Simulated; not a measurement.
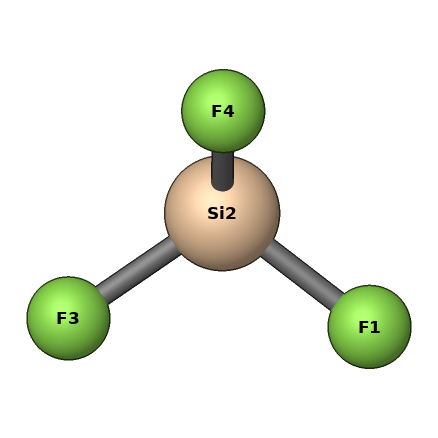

The questions are on Mulliken charges. State: neutral, doublet. Computed geometry: PBE-D4/def2-SVP optimisation. No frequency run is at hand to confirm it as a minimum. Method: UKS PBE-D4/def2-SVP.

List the Mulliken charges.

```
atom  value (e)
  F1      −0.28
 Si2       0.83
  F3      −0.28
  F4      −0.28
```

Mulliken values depend strongly on the basis set and can even reverse the polarity of a bond.

The run behind this (4 atoms in its input) needed 20 s of wall time on 2 threads of Arm Neoverse V1. The host was shared, so the time is rough. The program was a development build.
